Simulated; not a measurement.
**Run report: CeO$_{2}$, density-of-states calculation**

System: CeO$_{2}$ (Fm-3m, 3 atoms in the cell).
Method: DFT PBEsol, scalar-relativistic, plane waves, PAW, no spin polarisation.

It belongs to a series of runs on one base structure; here: no spin, no U: the state that is screened. Figures and captions count atoms from 1; the log counts them from 0 in places.

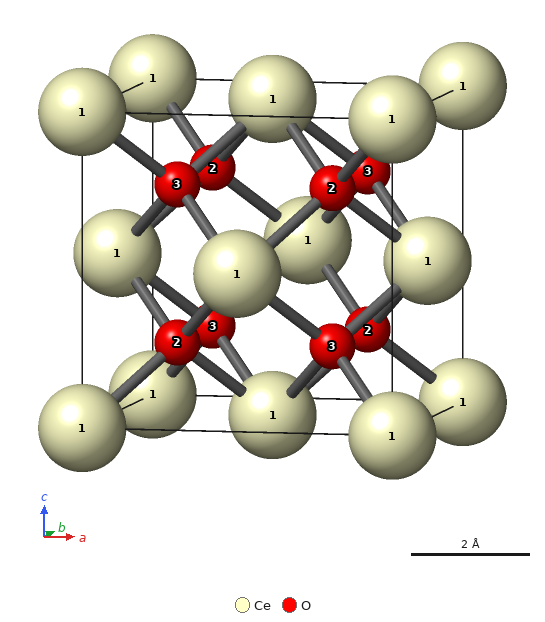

Figure 1. The structure (ball-and-stick view of the cell 4 times as large as that of the calculation, set on its symmetry axes, seen slightly off an axis; atoms are numbered from 1 in the order of the input). Near neighbours in the crystal (not all of them lie inside the picture): Ce has 8 O at 2.34 Å; O has 4 Ce at 2.34 Å.

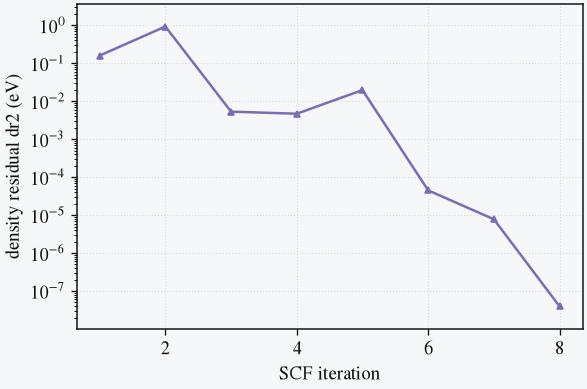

Figure 2. Convergence of the self-consistent field: density residual dr2 against the SCF iteration. The residual falls unevenly and jumps up by a factor of two or more 2 times on the way down.

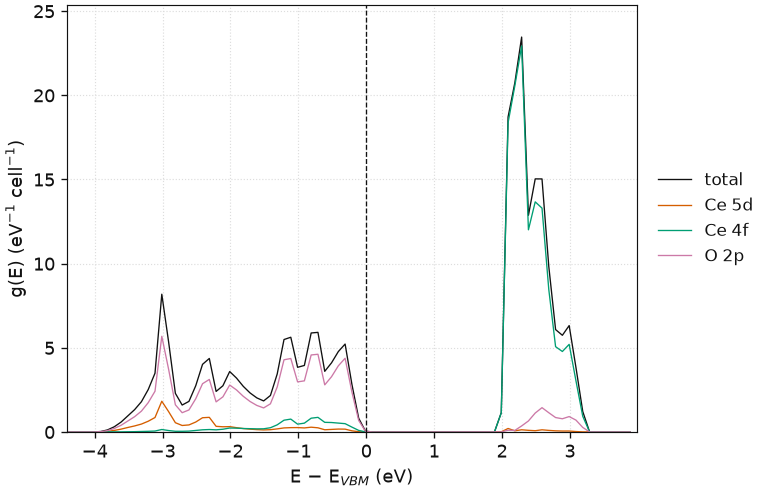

Figure 3. Density of states (projected on Löwdin-orthogonalised atomic shells), with energies from the valence-band top. There is a gap of 1.98 eV on the k-point mesh.

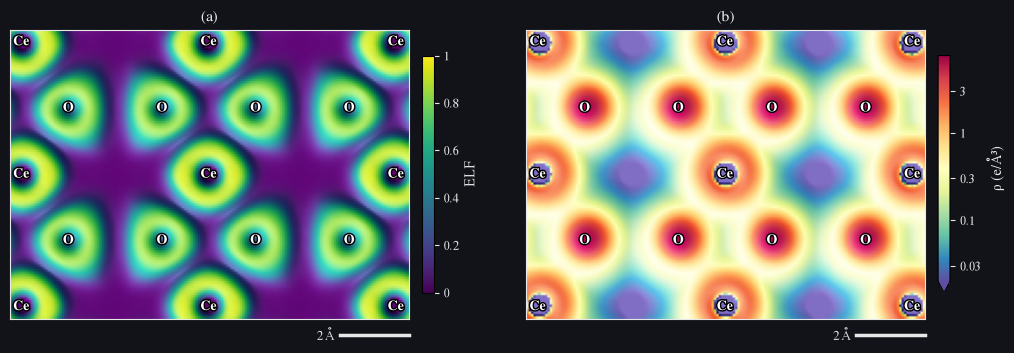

Figure 4. (a) electron localisation function; (b) valence charge density (pseudo) on the (110) plane of the conventional cell. Ce–O (2.34 Å): ρ is about 0.54 e/Å³ halfway, with its minimum of 0.49 e/Å³ about 1.3 Å from Ce; the ELF peaks at about 0.80 in the valence shell of O, 0.6 Å from its nucleus, and drops to about 0.25 between the two atoms. Away from the nuclei the density in this plane falls to 0.02 e/Å³ at its lowest. The strong features right at Ce lie inside the PAW spheres (semicore, d or f shells) and say nothing about bonding. The fields are those of the smooth PAW valence density.

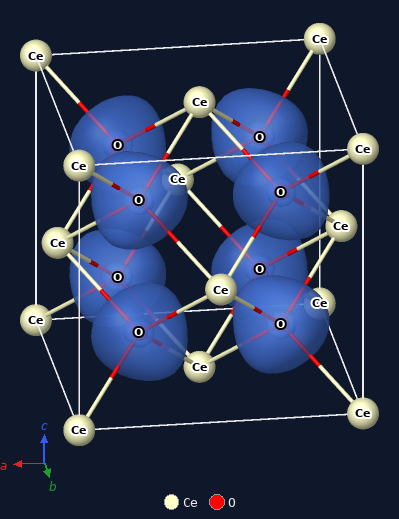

Figure 5. Isosurface of the ELF at 0.6 (blue), seen at an oblique angle. Only the valence region is drawn (cores and ρ < 0.01 e/Å³ removed). Sticks mark near contacts. The outline is the cell set on symmetry axes. Values along the shortest contacts: Ce–O (2.34 Å): the ELF peaks at about 0.85 in the valence shell of O, 0.6 Å from its nucleus, and drops to about 0.25 between the two atoms.

The input that produced these results follows, with the program's output.

## Input
```yaml
crystal:
  lattice:
    - [0.0, 2.7048609279, 2.7048609279]
    - [2.7048609279, 0.0, 2.7048609279]
    - [2.7048609279, 2.7048609279, 0.0]
  atoms:
    - { symbol: Ce, position: [0.0, 0.0, 0.0] }
    - { symbol: O, position: [0.25, 0.25, 0.25] }
    - { symbol: O, position: [0.75, 0.75, 0.75] }
basis:
  ecutwfc: 420
  ecutrho_ratio: 4
kpoints:
  mp_grid: { grid: [4, 4, 4] }
hamiltonian:
  xc: pbesol
scf:
  occupations: { method: gaussian, width: 0.05 }
  n_extra_bands: 20
output:
  forces: true
  stress: true
  eigenvalues: true
  populations: true
  hubbard: { sites: [{ species: Ce, l: f }] }
  dos: { projected: true, de: 0.02 }
  write_density: true
  write_potential: true
  elf: true
  volumetric_format: npy
```

Command:
```bash
dft run input.yaml --threads 4 --pin off --max-ram 6144MiB --backend cpu --events-out ev --progress --plain --runs-dir out
```

## What the program printed
```
Ce: projections on atomic orbitals take those of the free atom [Kr 4d10] 4f1 5s2 5p6 5d1 6s2, of charge +0.00 (hamiltonian.pseudopotentials.projection_atoms); the dataset's partial waves leave at most 1.4e-5 of an orbital's norm unspanned inside its sphere
scf.n_extra_bands = 20 over 12 filled bands (N_el = 24.0): the run solves 32 bands
Engine: dft, aarch64-unknown-linux-gnu
Pseudopotentials: kind: paw
Pseudopotential: Ce, paw, valence charge 12, recommended cutoff 420 eV (normal), Ce.paw
Pseudopotential: O, paw, valence charge 6, recommended cutoff 420 eV (normal), O.paw
Functional definition: PBEsol
  exchange = pbesol_x
  correlation = pbesol_c
Crystal: 3 atoms, lattice volume = 39.579 Å³
Basis set: ecut = 420 eV, 749 PW (Γ), exchange–correlation on 54×54×54 points (8 copies of the dense FFT grid, shifted against one another)
Bands: 32, of which v1, the nominal top of the filled ones, is band 12 counted from 1 (11 counted from 0)
Symmetry: 48 space group operations
Space group: Fm-3m (ITA 225), of the structure as read, at distance tolerance 3.4e-5 Å
k-points: 8 of 64
Non-local potential: Ce, projectors of the file, l = 0: 3, l = 1: 2, l = 2: 2, l = 3: 3
Non-local potential: O, projectors of the file, l = 0: 2, l = 1: 2, l = 2: 1
PAW form: soft (Blöchl's): semilocal exchange-correlation on the pseudo side does not see the compensation charge
PAW frozen core: Ce, regenerated for the run's functional, and the local potential with it (the file was generated under x = pbe(κ = 0.804, μ = 0.2195149727645171), c = pbe(β = 0.06672455060314922))
PAW frozen core: O, regenerated for the run's functional, and the local potential with it (the file was generated under x = pbe(κ = 0.804, μ = 0.2195149727645171), c = pbe(β = 0.06672455060314922))
PAW one-centre angular grid: Ce, 590 points (default); XC on 64 Gauss nodes
PAW one-centre angular grid: O, 110 points (default); XC on 64 Gauss nodes
Initial density: superposition of atomic densities (neutral atoms: chi_scale 0, normalization atom), corrected by the library's trained network
Initial wavefunctions: pseudopotential atomic-orbital guess
Functional: x = pbesol(κ = 0.804, μ = 0.12345679012345678), c = pbesol(β = 0.046)
SCF iter   1: F=—  HF=-7611.946604 eV  |F-HF|=—  |Δ(HF+E_count)|=         —  Δρ=2.08e-2  dr2=1.60e-1  ethr=1.77e-3  ⟨swp⟩=5.6  Hψ=1230  notcnv=0  defer=18
preconditioner: auto → none  [insulator: Δε(μ)=1.808 eV  Ē_g=18.472 eV  σ=0.050 eV  W_gap=1.00  n_scr=14 (ndim 8)  ℏωp=27.7 eV  f_vac=0.033  D(μ)=0.00/eV (n_scr^D=0)  ε∞_Penn≈3.2]
SCF iter   2: F=—  HF=-7612.061597 eV  |F-HF|=—  |Δ(HF+E_count)|=   1.15e-1  Δρ=4.56e-2  dr2=9.30e-1  ethr=6.66e-4  ⟨swp⟩=3.8  Hψ=484  notcnv=0  defer=103  recentre
SCF iter   3: F=—  HF=-7611.925592 eV  |F-HF|=—  |Δ(HF+E_count)|=   1.36e-1  Δρ=4.56e-3  dr2=5.33e-3  ethr=6.66e-4  ⟨swp⟩=3.0  Hψ=312  notcnv=0  defer=103
SCF iter   4: F=—  HF=-7611.925255 eV  |F-HF|=—  |Δ(HF+E_count)|=   3.37e-4  Δρ=3.35e-3  dr2=4.69e-3  ethr=2.22e-5  ⟨swp⟩=2.2  Hψ=301  notcnv=0  defer=103
SCF iter   5: F=—  HF=-7611.927470 eV  |F-HF|=—  |Δ(HF+E_count)|=   2.22e-3  Δρ=6.66e-3  dr2=1.97e-2  ethr=1.95e-5  ⟨swp⟩=2.2  Hψ=314  notcnv=0  defer=103  recentre
SCF iter   6: F=—  HF=-7611.924732 eV  |F-HF|=—  |Δ(HF+E_count)|=   2.74e-3  Δρ=3.48e-4  dr2=4.49e-5  ethr=1.95e-5  ⟨swp⟩=2.0  Hψ=279  notcnv=0  defer=103
SCF iter   7: F=—  HF=-7611.924714 eV  |F-HF|=—  |Δ(HF+E_count)|=   1.85e-5  Δρ=1.28e-4  dr2=7.77e-6  ethr=1.87e-7  ⟨swp⟩=1.2  Hψ=259  notcnv=0  defer=101
SCF iter   8: F=-7611.924713 eV  HF=-7611.924713 eV  |F-HF|=2.82e-8  |Δ(HF+E_count)|=   8.08e-7  Δρ=1.24e-5  dr2=3.94e-8  ethr=4.17e-10  ⟨swp⟩=12.9  Hψ=1959  notcnv=0
SCF 1 converged in 8 iterations: F = -7611.924713 eV  dr2 = 3.94e-8
  greatest PAW one-centre occupation: 0.988 electrons in one spin orbital (limit 2), on the Ce atom at site 0 (counted from 0), in its partial waves of l = 0
SCF converged after 8 iterations
Free energy (F): -7611.924713 eV
Harris-Foulkes:  -7611.924713 eV  (|F-HF|=2.82e-8)
Internal energy: -7611.924713 eV  (E = F + TS)
E sigma→0 (E₀):  -7611.924713 eV
Fermi energy:    12.062554 eV
--- Per-component energies (eV) ---
  E_band       = 28.219809
  E_kinetic    = 737.997825
  E_local      = -917.832628  (includes V_loc(G=0)·N_el)
  E_nonlocal   = 34.201394
  E_hartree    = 324.635666
  E_xc         = -376.060782
  E_vxc        = -445.100318  (∫ρ·V_xc dr)
  E_paw        = -5685.326830  (= ΣΔE_a)
  E_vpaw       = -30.322838  (= ΣTr[D̂ρ^β])
  E_aug_tail   = 0.004843  (compensation charges beyond the density's cutoff)
  E_ewald      = -1729.841073
  E_core_change = 0.296871  (= ΣΔE_core)
  E_smearing   = -0.000000  (= −TS)
  E_closure    = 0.000000  (closes the sum)
  Σ components = -7611.924713   (vs F -7611.924713, Δ=0.00e0)
--- Forces (eV/Å), atoms counted from 1 ---
  atom   1  Ce    -0.00000000     0.00000000    -0.00000000
  atom   2  O      0.00000000     0.00000000    -0.00000000
  atom   3  O     -0.00000000    -0.00000000    -0.00000000
  max |Σ_I F_I| component: 3.70e-17 eV/Å
--- Stress (GPa, compression-positive) ---
       -1.216650       0.000000      -0.000000
       -0.000000      -1.216650      -0.000000
        0.000000       0.000000      -1.216650
  P = ⅓ Tr σ = -1.2167 GPa (-12.167 kbar)
--- Band table (eV; the first three rows and the last of 8) ---
  k-point 0: bands = ["-21.3159", "-5.1859", "-4.2132", "-3.5303", "-3.5303", "-3.5303", "7.1314", "7.1314", "7.1314", "10.4432", "10.4432", "10.4432", "13.3765", "13.3765", "13.3765", "13.6498", "14.0539", "14.0539", "14.0539", "17.0635", "17.0635", "17.8599", "23.4221", "23.4221", "23.4221", "26.9250", "26.9250", "26.9250", "34.4715", "36.7142", "36.7142", "37.5713"]
  k-point 1: bands = ["-21.2094", "-6.5670", "-4.6568", "-3.6585", "-3.6585", "-2.0188", "7.6162", "7.6162", "8.4771", "10.0384", "10.2753", "10.2753", "13.3101", "13.3101", "13.3814", "13.5681", "13.7737", "13.8561", "13.8561", "17.6715", "17.6715", "19.0918", "22.2877", "22.8259", "22.8259", "25.3844", "28.5157", "28.5157", "33.5016", "33.5016", "36.1358", "37.1385"]
  k-point 2: bands = ["-21.0987", "-7.3916", "-5.0419", "-3.7796", "-3.7796", "-1.0140", "8.0175", "8.0175", "9.7767", "9.8286", "10.2609", "10.2609", "13.0497", "13.2402", "13.2402", "13.3863", "13.8960", "13.8960", "13.9819", "17.8174", "17.8174", "20.0338", "20.4611", "22.3147", "22.3147", "26.2671", "30.5324", "30.5324", "32.8444", "33.4852", "33.4852", "35.1468"]
  k-point 7: bands = ["-21.0254", "-6.8918", "-6.8918", "-4.1795", "-1.7064", "-1.7064", "8.0691", "8.7360", "9.9918", "9.9918", "10.3266", "10.3798", "13.1240", "13.2498", "13.2498", "13.4926", "13.4926", "13.5207", "14.2788", "17.3243", "18.6201", "20.0986", "20.0986", "21.7815", "25.5064", "27.8162", "27.8162", "28.6933", "31.0876", "31.0876", "33.2091", "35.8443"]
--- Löwdin populations: 3 sites ---
  site symbol       q [e]
     0     Ce     11.1334
     1      O      6.4086
     2      O      6.4086
  spilling = 0.002056 (of n_electrons = 24.000000)
--- Occupation matrices: 1 shell (Löwdin-built; ε = 2.00e-2, provisional) ---
  Ce0 f_4F: site group Oh (m-3m)
  Ce0 f_4F -      Tr n = 0.5003  λ = 0.045 0.045 0.045 0.071 0.071 0.071 0.152  [3× z(x2-y2) 0.33 (T2u 1.00) T2u(1.00) | 3× z3 0.33 (T1u 1.00) T1u(1.00) | xyz 1.00 (A2u 1.00) A2u(1.00)]
  Tr n, λ and their labels are of the run-group-symmetrised matrices; stabiliser: 96 of 96 elements of G0×{1,Θ} (closed), max defect 4.0e-16 at τ = 4.2e-3
```

## Key numbers

| quantity | value |
| --- | --- |
| outcome | converged |
| space group (tolerance 0.01 Å) | Fm-3m (225) |
| electrons treated | 24 |
| free energy | −7611.9247 eV |
| Fermi energy | 12.063 eV |
| gap on the k-point mesh | 1.98 eV |
| pressure | −1.22 GPa |
| largest force (length of the vector) | under 0.001 eV/Å |
| hardware | 4 threads of Arm Neoverse N1, 24 GiB of memory available, shared host |
| wall time | 0.96 s (CPU time 2.3 s) |
| peak memory | 0.31 GiB |
